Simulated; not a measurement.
# Bi4C: what a guessed cell relaxes into

The task: take a trial cell of Bi4C to zero force and stress.

Computed with an electronic-structure code (DFT PBE, scalar-relativistic, plane waves, PAW, unless a step's input says otherwise).

## Step 1: The system as given

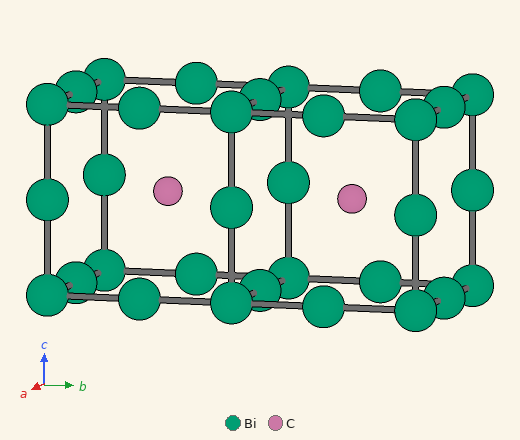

The starting structure, seen slightly off an axis (bismuth teal, carbon pink). 1×2×1 cells are drawn. Atoms on the faces are drawn again on the opposite ones.

As a file:

```cif
data_structure
_symmetry_space_group_name_H-M 'Pm-3m'
_symmetry_Int_Tables_number 221
_cell_length_a 5.4289
_cell_length_b 5.4289
_cell_length_c 5.4289
_cell_angle_alpha 90.000
_cell_angle_beta 90.000
_cell_angle_gamma 90.000
_cell_volume 160.01
loop_
_atom_site_label
_atom_site_type_symbol
_atom_site_symmetry_multiplicity
_atom_site_Wyckoff_symbol
_atom_site_fract_x
_atom_site_fract_y
_atom_site_fract_z
_atom_site_occupancy
Bi1 Bi 3 d 0.50000 0.00000 0.00000 1
Bi2 Bi 1 a 0.00000 0.00000 0.00000 1
C1 C 1 b 0.50000 0.50000 0.50000 1
```

The cell is invented: random cell by space group and Wyckoff sites (Pm-3m, No. 221). Lengths come from tabulated atomic sizes and are only a guess.

## Step 2: The guess as it stands, on a coarse mesh

Contents of input.yaml:

```yaml
crystal:
  lattice:
    - [5.4289253, 0.0, 0.0]
    - [0.0, 5.4289253, 0.0]
    - [0.0, 0.0, 5.4289253]
  atoms:
    - { symbol: Bi, position: [0.5, 0.0, 0.0] }
    - { symbol: Bi, position: [0.0, 0.5, 0.0] }
    - { symbol: Bi, position: [0.0, 0.0, 0.5] }
    - { symbol: Bi, position: [0.0, 0.0, 0.0] }
    - { symbol: C, position: [0.5, 0.5, 0.5] }
basis:
  ecutwfc: 420
kpoints:
  mp_grid: { grid: [4, 4, 4] }
hamiltonian:
  xc: pbe
scf:
  occupations: { method: gaussian, width: 0.1 }
  lower_state_search: "off"
output:
  forces: true
  stress: true
  eigenvalues: true
```

Started as:

```
$ dft run input.yaml --threads 1 --pin off --max-ram 2560MiB --backend cpu --events-out ev --progress --plain --runs-dir out
```

The log of the run (excerpt; [...] marks lines left out):

```text
[...]
SCF converged after 7 iterations
Free energy (F): -49823.913224 eV
[...]
E sigma→0 (E₀):  -49823.899422 eV
Entropy (-TS):   -0.027605 eV (-5.521 meV/atom)
Fermi energy:    8.724241 eV
[...]
--- Forces (eV/Å), atoms counted from 1 ---
  atom   1  Bi     0.00000000    -0.00000000     0.00000000
  atom   2  Bi     0.00000000     0.00000000     0.00000000
  atom   3  Bi     0.00000000    -0.00000000     0.00000000
  atom   4  Bi    -0.00000000     0.00000000     0.00000000
  atom   5  C      0.00000000    -0.00000000     0.00000000
[...]
--- Stress (GPa, compression-positive) ---
       13.292283       0.000000       0.000000
       -0.000000      13.292283       0.000000
        0.000000       0.000000      13.292283
  P = ⅓ Tr σ = 13.2923 GPa (132.923 kbar)
--- Band table (eV; the first three rows and the last of 10) ---
[...]
```

Wall time 3.4 s (1 thread of Arm Neoverse V2, shared host); peak memory 0.38 GiB.

Read-out: pressure 13.3 GPa, largest force 0.00 eV/Å, gap on this mesh none (metal). A guess like this is first relaxed loosely on the coarse mesh.

## Step 3: Coarse relaxation

Edit input.yaml of step 2 so:

```diff
@@ -24 +24,6 @@
   eigenvalues: true
+relax:
+  adjacent_minimum: "off"
+  f_tol: 0.04
+  max_steps: 70
+  cell: { stress_tol: 0.4 }
```

Started as:

```
$ dft run input.yaml --threads 1 --pin off --max-ram 2560MiB --backend cpu --events-out ev --progress --plain --runs-dir out
```

The log of the run:

```text
Warning: RAYON_NUM_THREADS=1 ignored (pool sized by the plan → 1); use --threads N
Engine: dft, aarch64-unknown-linux-gnu
Pseudopotentials: kind: paw
Pseudopotential: Bi, paw, valence charge 15, recommended cutoff 420 eV (normal), Bi.paw
Pseudopotential: C, paw, valence charge 4, recommended cutoff 420 eV (normal), C.paw
Functional definition: PBE
  parameter kappa = 0.804
  parameter beta = 0.06672455060314922
  exchange = pbe_x(kappa = kappa, mu = beta*pi^2/3)
  correlation = pbe_c(beta = beta)
Crystal: 5 atoms, lattice volume = 160.008 Å³
Basis set: ecut = 420 eV, 3119 PW (Γ), exchange–correlation on 80×80×80 points (8 copies of the dense FFT grid, shifted against one another)
Bands: 39, of which v1, the nominal top of the filled ones, is band 32 counted from 1 (31 counted from 0)
Symmetry: 48 space group operations
Space group: Pm-3m (ITA 221), of the structure as read, at distance tolerance 5.4e-5 Å
k-points: 10 of 64
Non-local potential: Bi, projectors of the file, l = 0: 2, l = 1: 2, l = 2: 2, l = 3: 2
Non-local potential: C, projectors of the file, l = 0: 2, l = 1: 2, l = 2: 1
PAW form: soft (Blöchl's): semilocal exchange-correlation on the pseudo side does not see the compensation charge
PAW one-centre angular grid: Bi, 590 points (default); XC on 64 Gauss nodes
PAW one-centre angular grid: C, 110 points (default); XC on 64 Gauss nodes
Initial density: superposition of atomic densities (neutral atoms: chi_scale 0, normalization atom), corrected by the library's trained network
Initial wavefunctions: pseudopotential atomic-orbital guess
Functional: x = pbe(κ = 0.804, μ = 0.2195149727645171), c = pbe(β = 0.06672455060314922)
SCF iter   1: F=—  HF=-49823.933740 eV  |F-HF|=—  |Δ(HF+E_count)|=         —  Δρ=4.18e-3  dr2=1.08e-1  ethr=1.77e-3  ⟨swp⟩=9.1  Hψ=1700  notcnv=0
preconditioner: auto → Kerker (q_TF=auto, 2.342 Å⁻¹)  [metal: Δε(μ)=0.055 eV  Ē_g=6.943 eV  σ=0.100 eV  W_gap=0.30  n_scr=32 (ndim 8)  ℏωp=13.8 eV  f_vac=0.002  D(μ)=6.30/eV (n_scr^D=56)]
SCF iter   2: F=—  HF=-49823.923124 eV  |F-HF|=—  |Δ(HF+E_count)|=   1.06e-2  Δρ=2.54e-3  dr2=4.00e-2  ethr=1.69e-4  ⟨swp⟩=1.1  Hψ=471  notcnv=0
SCF iter   3: F=—  HF=-49823.913372 eV  |F-HF|=—  |Δ(HF+E_count)|=   9.75e-3  Δρ=4.70e-4  dr2=1.71e-3  ethr=6.25e-5  ⟨swp⟩=2.0  Hψ=476  notcnv=0
SCF iter   4: F=—  HF=-49823.913193 eV  |F-HF|=—  |Δ(HF+E_count)|=   1.79e-4  Δρ=1.86e-4  dr2=1.40e-4  ethr=2.67e-6  ⟨swp⟩=2.5  Hψ=573  notcnv=0
SCF iter   5: F=—  HF=-49823.913221 eV  |F-HF|=—  |Δ(HF+E_count)|=   2.74e-5  Δρ=7.42e-5  dr2=1.74e-5  ethr=2.19e-7  ⟨swp⟩=2.1  Hψ=486  notcnv=0
SCF iter   6: F=—  HF=-49823.913224 eV  |F-HF|=—  |Δ(HF+E_count)|=   3.17e-6  Δρ=2.30e-5  dr2=1.25e-6  ethr=2.71e-8  ⟨swp⟩=2.0  Hψ=612  notcnv=0  defer=1
SCF iter   7: F=-49823.913224 eV  HF=-49823.913224 eV  |F-HF|=5.88e-8  |Δ(HF+E_count)|=   4.21e-7  Δρ=5.05e-6  dr2=4.78e-8  ethr=1.56e-10  ⟨swp⟩=9.7  Hψ=2164  notcnv=0
SCF 1 converged in 7 iterations: F = -49823.913224 eV  dr2 = 4.78e-8
relax step   1: F+E_penalty+E_count = -49823.91322448 eV  Δ(F+E_penalty+E_count) = +0.000e0 eV  max|allowed force component| = 4.352e-29 eV/Å  Δτ_max = 0.0000 Å  P = +13.292 GPa  Ω = 160.008 Å³  (7 SCF iters, dr2 threshold 1.00e-7 eV, accepted)
Crystal: 5 atoms, lattice volume = 184.568 Å³
Basis set: ecut = 420 eV, 3695 PW (Γ), exchange–correlation on 80×80×80 points (8 copies of the dense FFT grid, shifted against one another)
Initial density: handed on by an earlier stage of this run
Initial wavefunctions: those handed on with the density
iter 1 solved again at ethr=2.06e-4 eV; its pass at ethr=3.10e-3 eV (dr2=1.32e-1 eV) is discarded
SCF iter   1: F=—  HF=-49825.209485 eV  |F-HF|=—  |Δ(HF+E_count)|=         —  Δρ=5.05e-3  dr2=1.55e-1  ethr=2.06e-4  ⟨swp⟩=1.0  Hψ=2395  notcnv=0
eigensolver tolerance schedule calibrated: the retry pair's looser diagonalisation under-reported the residual by θ = 0.15 (0.13/decade); ethr = c·dr2/N_el runs at the constant in force after the calibration composes with the one it found (an armed cap, an earlier calibration), c = 6.2e-2
preconditioner: auto → Kerker (q_TF=auto, 2.287 Å⁻¹)  [metal: Δε(μ)=0.043 eV  Ē_g=6.368 eV  σ=0.100 eV  W_gap=0.24  n_scr=32 (ndim 8)  ℏωp=12.8 eV  f_vac=0.009  D(μ)=8.34/eV (n_scr^D=80)]
SCF iter   2: F=—  HF=-49825.199595 eV  |F-HF|=—  |Δ(HF+E_count)|=   9.89e-3  Δρ=2.51e-3  dr2=3.54e-2  ethr=1.49e-4  ⟨swp⟩=1.0  Hψ=390  notcnv=0
SCF iter   3: F=—  HF=-49825.195034 eV  |F-HF|=—  |Δ(HF+E_count)|=   4.56e-3  Δρ=5.87e-4  dr2=1.43e-3  ethr=3.42e-5  ⟨swp⟩=1.9  Hψ=414  notcnv=0
SCF iter   4: F=—  HF=-49825.194908 eV  |F-HF|=—  |Δ(HF+E_count)|=   1.25e-4  Δρ=1.57e-4  dr2=6.36e-5  ethr=1.38e-6  ⟨swp⟩=2.3  Hψ=487  notcnv=0
SCF iter   5: F=—  HF=-49825.194821 eV  |F-HF|=—  |Δ(HF+E_count)|=   8.69e-5  Δρ=4.19e-5  dr2=8.19e-6  ethr=6.14e-8  ⟨swp⟩=2.1  Hψ=500  notcnv=0
SCF iter   6: F=-49825.194823 eV  HF=-49825.194823 eV  |F-HF|=5.94e-8  |Δ(HF+E_count)|=   1.78e-6  Δρ=1.17e-5  dr2=2.76e-7  ethr=4.82e-10  ⟨swp⟩=6.1  Hψ=1917  notcnv=0
SCF 2 converged in 6 iterations: F = -49825.194823 eV  dr2 = 2.76e-7
relax step   2: F+E_penalty+E_count = -49825.19482329 eV  Δ(F+E_penalty+E_count) = -1.282e0 eV  max|allowed force component| = 1.757e-29 eV/Å  Δτ_max = 0.0000 Å  P = +4.572 GPa  Ω = 184.568 Å³  energy of the carried Pulay correction = -8.620e-3 eV  (6 SCF iters, dr2 threshold 5.00e-7 eV, accepted)
Crystal: 5 atoms, lattice volume = 200.679 Å³
Basis set: ecut = 420 eV, 3887 PW (Γ), exchange–correlation on 80×80×80 points (8 copies of the dense FFT grid, shifted against one another)
iter 1 solved again at ethr=4.31e-5 eV; its pass at ethr=3.10e-3 eV (dr2=2.76e-2 eV) is discarded
SCF iter   1: F=—  HF=-49825.475512 eV  |F-HF|=—  |Δ(HF+E_count)|=         —  Δρ=2.10e-3  dr2=3.10e-2  ethr=4.31e-5  ⟨swp⟩=2.3  Hψ=2342  notcnv=0
preconditioner: auto → LDOS  [metal: Δε(μ)=0.047 eV  Ē_g=6.099 eV  σ=0.100 eV  W_gap=0.26  n_scr=32 (ndim 8)  ℏωp=12.3 eV  f_vac=0.017  D(μ)=7.94/eV (n_scr^D=80)  β→1.0]
SCF iter   2: F=—  HF=-49825.472431 eV  |F-HF|=—  |Δ(HF+E_count)|=   3.08e-3  Δρ=7.03e-4  dr2=2.81e-3  ethr=4.31e-5  ⟨swp⟩=1.6  Hψ=397  notcnv=0
SCF iter   3: F=—  HF=-49825.472235 eV  |F-HF|=—  |Δ(HF+E_count)|=   1.96e-4  Δρ=4.10e-4  dr2=6.38e-4  ethr=4.39e-6  ⟨swp⟩=2.0  Hψ=665  notcnv=0
SCF iter   4: F=—  HF=-49825.472086 eV  |F-HF|=—  |Δ(HF+E_count)|=   1.50e-4  Δρ=6.32e-5  dr2=1.02e-5  ethr=9.96e-7  ⟨swp⟩=2.0  Hψ=678  notcnv=0
SCF iter   5: F=—  HF=-49825.472099 eV  |F-HF|=—  |Δ(HF+E_count)|=   1.37e-5  Δρ=1.05e-5  dr2=4.08e-7  ethr=7.81e-10  ⟨swp⟩=6.6  Hψ=2050  notcnv=0
SCF iter   6: F=-49825.472099 eV  HF=-49825.472099 eV  |F-HF|=4.55e-9  |Δ(HF+E_count)|=   5.17e-8  Δρ=2.64e-6  dr2=1.62e-8  ethr=6.37e-10  ⟨swp⟩=3.3  Hψ=1315  notcnv=0
SCF 3 converged in 6 iterations: F = -49825.472099 eV  dr2 = 1.62e-8
relax step   3: F+E_penalty+E_count = -49825.47209937 eV  Δ(F+E_penalty+E_count) = -2.773e-1 eV  max|allowed force component| = 1.040e-29 eV/Å  Δτ_max = 0.0000 Å  P = +1.245 GPa  Ω = 200.679 Å³  energy of the carried Pulay correction = -1.364e-2 eV  (6 SCF iters, dr2 threshold 5.00e-7 eV, accepted)
Crystal: 5 atoms, lattice volume = 207.453 Å³
Basis set: ecut = 420 eV, 3959 PW (Γ), exchange–correlation on 80×80×80 points (8 copies of the dense FFT grid, shifted against one another)
iter 1 solved again at ethr=1.87e-6 eV; its pass at ethr=3.10e-3 eV (dr2=1.20e-3 eV) is discarded
SCF iter   1: F=—  HF=-49825.499456 eV  |F-HF|=—  |Δ(HF+E_count)|=         —  Δρ=4.85e-4  dr2=1.23e-3  ethr=1.87e-6  ⟨swp⟩=2.9  Hψ=2338  notcnv=0
preconditioner: auto → LDOS  [metal: Δε(μ)=0.048 eV  Ē_g=5.994 eV  σ=0.100 eV  W_gap=0.27  n_scr=32 (ndim 8)  ℏωp=12.1 eV  f_vac=0.022  D(μ)=8.05/eV (n_scr^D=80)  β→1.0]
SCF iter   2: F=—  HF=-49825.499291 eV  |F-HF|=—  |Δ(HF+E_count)|=   1.64e-4  Δρ=1.90e-4  dr2=2.26e-4  ethr=1.87e-6  ⟨swp⟩=2.0  Hψ=445  notcnv=0
SCF iter   3: F=—  HF=-49825.499247 eV  |F-HF|=—  |Δ(HF+E_count)|=   4.40e-5  Δρ=1.05e-4  dr2=3.58e-5  ethr=3.53e-7  ⟨swp⟩=2.0  Hψ=624  notcnv=0
SCF iter   4: F=—  HF=-49825.499235 eV  |F-HF|=—  |Δ(HF+E_count)|=   1.17e-5  Δρ=1.88e-5  dr2=7.00e-7  ethr=5.60e-8  ⟨swp⟩=2.0  Hψ=687  notcnv=0
SCF iter   5: F=-49825.499235 eV  HF=-49825.499235 eV  |F-HF|=2.93e-8  |Δ(HF+E_count)|=   9.12e-8  Δρ=2.86e-6  dr2=5.17e-8  ethr=7.81e-10  ⟨swp⟩=6.9  Hψ=1592  notcnv=0
SCF 4 converged in 5 iterations: F = -49825.499235 eV  dr2 = 5.17e-8
relax step   4: F+E_penalty+E_count = -49825.49923529 eV  Δ(F+E_penalty+E_count) = -2.714e-2 eV  max|allowed force component| = 2.468e-29 eV/Å  Δτ_max = 0.0000 Å  P = +0.157 GPa  Ω = 207.453 Å³  energy of the carried Pulay correction = -1.562e-2 eV  (5 SCF iters, dr2 threshold 5.00e-7 eV, accepted)
Initial wavefunctions: pseudopotential atomic-orbital guess (no wavefunctions were taken with the density)
iter 1 solved again at ethr=1.24e-5 eV; its pass at ethr=3.10e-3 eV (dr2=7.92e-3 eV) is discarded
SCF iter   1: F=—  HF=-49825.463764 eV  |F-HF|=—  |Δ(HF+E_count)|=         —  Δρ=1.85e-3  dr2=4.42e-3  ethr=1.24e-5  ⟨swp⟩=2.8  Hψ=2415  notcnv=0
preconditioner: auto → LDOS  [metal: Δε(μ)=0.052 eV  Ē_g=5.990 eV  σ=0.100 eV  W_gap=0.28  n_scr=32 (ndim 8)  ℏωp=12.1 eV  f_vac=0.023  D(μ)=8.11/eV (n_scr^D=80)  β→1.0]
SCF iter   2: F=—  HF=-49825.532427 eV  |F-HF|=—  |Δ(HF+E_count)|=   6.87e-2  Δρ=2.23e-4  dr2=2.15e-4  ethr=6.90e-6  ⟨swp⟩=2.0  Hψ=469  notcnv=0
SCF iter   3: F=—  HF=-49825.532405 eV  |F-HF|=—  |Δ(HF+E_count)|=   2.14e-5  Δρ=6.52e-5  dr2=1.48e-5  ethr=3.36e-7  ⟨swp⟩=2.5  Hψ=638  notcnv=0
SCF iter   4: F=—  HF=-49825.532491 eV  |F-HF|=—  |Δ(HF+E_count)|=   8.59e-5  Δρ=2.96e-5  dr2=4.79e-6  ethr=2.31e-8  ⟨swp⟩=2.0  Hψ=699  notcnv=0
SCF iter   5: F=—  HF=-49825.532456 eV  |F-HF|=—  |Δ(HF+E_count)|=   3.58e-5  Δρ=4.56e-6  dr2=9.17e-8  ethr=7.48e-9  ⟨swp⟩=3.0  Hψ=743  notcnv=0
SCF iter   6: F=—  HF=-49825.532456 eV  |F-HF|=—  |Δ(HF+E_count)|=   2.72e-8  Δρ=1.68e-6  dr2=1.10e-8  ethr=1.43e-10  ⟨swp⟩=2.0  Hψ=503  notcnv=0
SCF iter   7: F=-49825.532456 eV  HF=-49825.532456 eV  |F-HF|=5.38e-10  |Δ(HF+E_count)|=  5.17e-10  Δρ=4.39e-7  dr2=7.90e-10  ethr=5.00e-12  ⟨swp⟩=6.1  Hψ=1573  notcnv=0
SCF 5 converged in 7 iterations: F = -49825.532456 eV  dr2 = 7.90e-10
relax step   5: F+E_penalty+E_count = -49825.53245563 eV  Δ(F+E_penalty+E_count) = -3.322e-2 eV  max|allowed force component| = 1.689e-29 eV/Å  Δτ_max = 0.0000 Å  P = +0.378 GPa  Ω = 207.453 Å³  stress off target by 3.78e-1 GPa  SCF on the basis re-selected at this cell (its energy is not comparable with the rows above)  (7 SCF iters)
basis re-selected at this cell: Δ(F+E_penalty+E_count) = -3.322e-2 eV, ΔP = +0.222 GPa vs the last step (what re-selecting the basis moved, of the pressure what is left beyond the Pulay correction that the steps carried, after the strain that the cell walked since its last selection, with what the two solves' SCF thresholds leave and, on support functions, any second-order correction that the steps lacked; it is no measure of the basis error at this ecutwfc). This SCF's stress stands 3.78e-1 GPa from its target on what of the cell is left free (relax.cell.stress_tol is 4.00e-1 GPa) and its largest allowed force component is 1.69e-29 eV/Å (relax.f_tol is 4.00e-2 eV/Å): within both
SCF converged after 7 iterations
Free energy (F): -49825.532456 eV
Harris-Foulkes:  -49825.532456 eV  (|F-HF|=5.38e-10)
Internal energy: -49825.491987 eV  (E = F + TS)
E sigma→0 (E₀):  -49825.512221 eV
Entropy (-TS):   -0.040468 eV (-8.094 meV/atom)
Fermi energy:    5.541398 eV
--- Per-component energies (eV) ---
  E_band       = -697.776473
  E_kinetic    = 1277.146932
  E_local      = -8189.576100  (includes V_loc(G=0)·N_el)
  E_nonlocal   = 2268.041048
  E_hartree    = 2858.745237
  E_xc         = -643.442903
  E_vxc        = -623.160302  (∫ρ·V_xc dr)
  E_paw        = -42749.418169  (= ΣΔE_a)
  E_vpaw       = -1147.716713  (= ΣTr[D̂ρ^β])
  E_aug_tail   = -0.001716  (compensation charges beyond the density's cutoff)
  E_ewald      = -4646.986315
  E_smearing   = -0.040468  (= −TS)
  E_closure    = -0.000000  (closes the sum)
  Σ components = -49825.532456   (vs F -49825.532456, Δ=0.00e0)
--- Forces (eV/Å), atoms counted from 1 ---
  atom   1  Bi    -0.00000000    -0.00000000     0.00000000
  atom   2  Bi     0.00000000    -0.00000000     0.00000000
  atom   3  Bi     0.00000000     0.00000000    -0.00000000
  atom   4  Bi    -0.00000000     0.00000000    -0.00000000
  atom   5  C      0.00000000     0.00000000     0.00000000
  max |Σ_I F_I| component: 2.07e-29 eV/Å
--- Stress (GPa, compression-positive) ---
        0.378177       0.000000       0.000000
        0.000000       0.378177       0.000000
        0.000000       0.000000       0.378177
  P = ⅓ Tr σ = 0.3782 GPa (3.782 kbar)
--- Band table (eV; the first three rows and the last of 10) ---
  k-point 0: bands = ["-18.1173", "-18.1173", "-17.8093", "-17.8093", "-17.8093", "-17.6590", "-17.5056", "-17.5056", "-17.5056", "-17.4390", "-17.4390", "-17.4390", "-17.4129", "-17.4129", "-17.4032", "-17.4032", "-17.4032", "-17.3968", "-17.2692", "-17.2692", "-7.7866", "-4.6689", "-4.6689", "-2.9594", "-2.3614", "0.7685", "0.7685", "0.7685", "4.9830", "4.9830", "4.9830", "5.6801", "5.6801", "5.6801", "6.5502", "6.5502", "6.5502", "9.8459", "10.1151"]
  k-point 1: bands = ["-18.1172", "-18.0496", "-17.8091", "-17.7896", "-17.7896", "-17.6483", "-17.5118", "-17.5118", "-17.5056", "-17.4540", "-17.4540", "-17.4388", "-17.4136", "-17.4108", "-17.4036", "-17.4033", "-17.4033", "-17.3988", "-17.3492", "-17.2695", "-7.6552", "-5.0066", "-4.6640", "-3.0779", "-2.6699", "0.8603", "0.8603", "2.2077", "4.8301", "4.8301", "5.1812", "5.4523", "5.5770", "5.5770", "6.0158", "6.3277", "6.3277", "9.7981", "10.2430"]
  k-point 2: bands = ["-18.1172", "-17.9679", "-17.8089", "-17.7667", "-17.7667", "-17.6154", "-17.5235", "-17.5235", "-17.5056", "-17.4688", "-17.4667", "-17.4667", "-17.4387", "-17.4106", "-17.4073", "-17.4040", "-17.4034", "-17.4034", "-17.4021", "-17.2696", "-7.4878", "-5.4016", "-4.6591", "-3.1426", "-2.8213", "0.9614", "0.9614", "4.0003", "4.5679", "4.5679", "5.2577", "5.3330", "5.7556", "5.7556", "5.9930", "5.9930", "6.1653", "6.8796", "10.4093"]
  k-point 9: bands = ["-17.7998", "-17.7998", "-17.7123", "-17.7123", "-17.7123", "-17.6169", "-17.6169", "-17.6169", "-17.5258", "-17.5258", "-17.5258", "-17.5208", "-17.5208", "-17.5208", "-17.4097", "-17.4060", "-17.4060", "-17.4060", "-17.4012", "-17.4012", "-6.5418", "-5.3465", "-5.3465", "-5.3465", "-2.8254", "3.2120", "3.2120", "3.2120", "5.7218", "5.7218", "5.7218", "5.7387", "5.7387", "6.0519", "6.0519", "6.0519", "6.7275", "7.1320", "7.1320"]
--- Relaxed structure (4 steps of the walk, 4 accepted, 1 SCFs on fresh bases) ---
  F+E_penalty+E_count = -49825.53245563 eV   max|allowed force component| = 1.689e-29 eV/Å   (the final SCF, on the basis selected at the relaxed cell)
  cell:  # Å, volume = 207.4531 Å³
    - [5.919795103906263, 3.209883240645392e-34, -2.567906592516314e-33]
    - [2.3753135980775907e-33, 5.919795103906263, 0.0]
    - [-2.5679065925163156e-34, 0.0, 5.919795103906263]
  atoms:
    - { symbol: Bi, position: [0.5, -3.0024705509065455e-37, 2.401976439898903e-37] }
    - { symbol: Bi, position: [-3.6029646629846837e-37, 0.5, -3.6953483694464274e-38] }
    - { symbol: Bi, position: [7.48308044832936e-37, -2.0786334583970676e-37, 0.5] }
    - { symbol: Bi, position: [-4.642281384651783e-37, -1.1547963660757914e-37, 1.0162208014633317e-37] }
    - { symbol: C, position: [0.5, 0.5, 0.5] }
```

Wall time 19 s (1 thread of Arm Neoverse V2, shared host); peak memory 0.42 GiB.

Relaxation path:

```
step  energy from step 1 (eV/cell)  largest force component (eV/Å)  pressure (GPa)  volume (Å³)
   1                        0.0000                          0.0000           13.29       160.01
   2                       -1.2816                          0.0000            4.57       184.57
   3                       -1.5589                          0.0000            1.25       200.68
   4                       -1.5860                          0.0000            0.16       207.45
   5                       -1.6192                          0.0000            0.38       207.45
```

Step 1 is the start. Step 5 repeats the geometry before it on a plane-wave basis chosen anew for that cell, so its energy need not be comparable with the rows above.

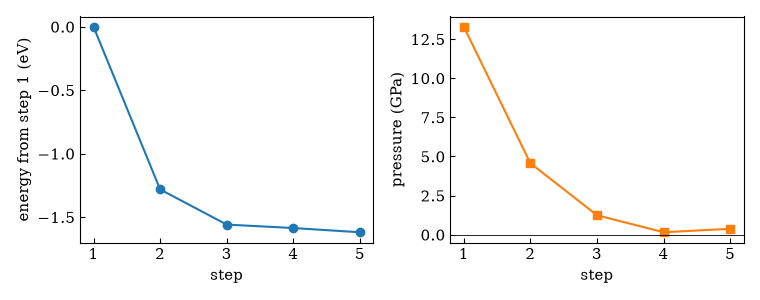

Energy and pressure along the relaxation.

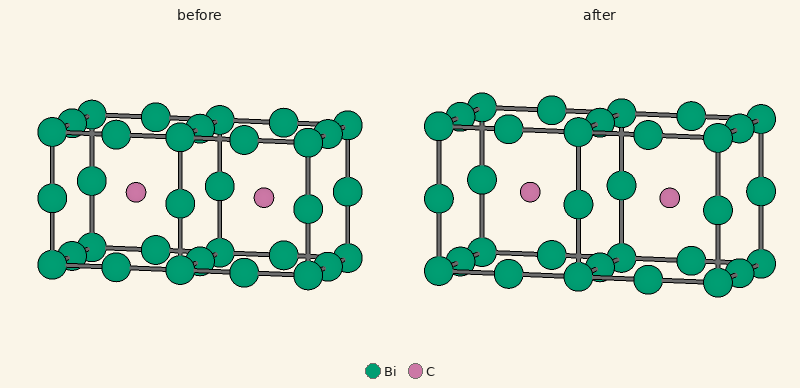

Before and after, at one scale.

|  | before | after | change |
| --- | --- | --- | --- |
| a (Å) | 5.429 | 5.920 | +9.0 % |
| b (Å) | 5.429 | 5.920 | +9.0 % |
| c (Å) | 5.429 | 5.920 | +9.0 % |
| volume (Å³/atom) | 32.00 | 41.49 | +29.7 % |
| shortest distance (Å) | 2.714 | 2.960 | +9.0 % |
| space group (0.01 Å) | Pm-3m | Pm-3m | same |

Forces and stress were held to the start's 48 operations: a distortion of lower symmetry was not tested.

(Continued in part 2 of 2.)
